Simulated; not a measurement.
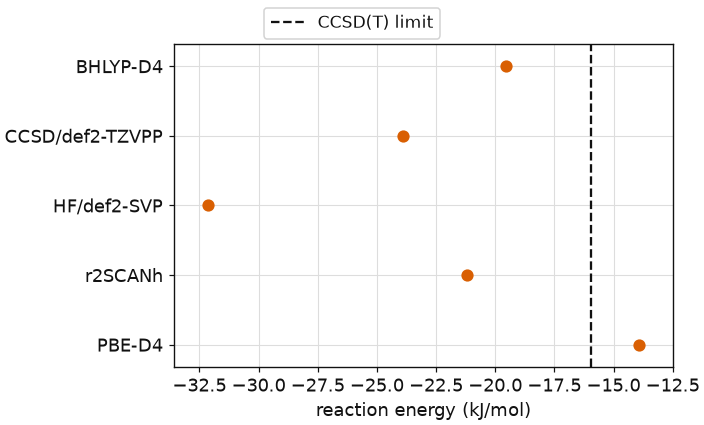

Electronic reaction energy of SiI₂F₂ (F[Si](F)(I)I) + HCl (Cl) → SiIClF₂ (F[Si](F)(Cl)I) + HI (I) (SMILES in brackets) at several levels (functionals in def2-TZVPP unless a basis is named), isolated molecules at PBE0-D4 triple-zeta geometries, minima by their frequencies, no zero-point or thermal terms. The line is frozen-core CCSD(T) at the basis limit (MP2 extrapolated from triple and quadruple zeta, plus CCSD(T) less MP2 in a smaller set). No dispersion term is added to r2SCANh. The distance of CCSD/def2-TZVPP and HF/def2-SVP to the limit includes basis error. Core potentials past Kr. The limit lies 6.3 kJ/mol from CCSD(T)/def2-TZVPP, so the line itself is uncertain by a part of that.

> What do zero-point energy and temperature add?

Zero-point change −1.6 kJ/mol; at 298.15 K and 1 bar the CCSD(T) limit plus thermal terms gives an enthalpy of reaction of −18.7 and a free energy of −20.0 kJ/mol (harmonic PBE0-D4 modes, ideal gas).

> Give the values.

```tsv
level	kJ/mol	less CCSD(T) limit
BHLYP-D4	−19.5	−3.6
CCSD/def2-TZVPP	−23.9	−7.9
HF/def2-SVP	−32.1	−16.2
r2SCANh	−21.2	−5.2
PBE-D4	−13.9	2.0
CCSD(T) limit	−15.9	0.0
```

Known limits of this run: outer-core shells are correlated without core-valence functions, which makes the correlated values less sure; spin-orbit coupling is left out, and with I it can shift these values.
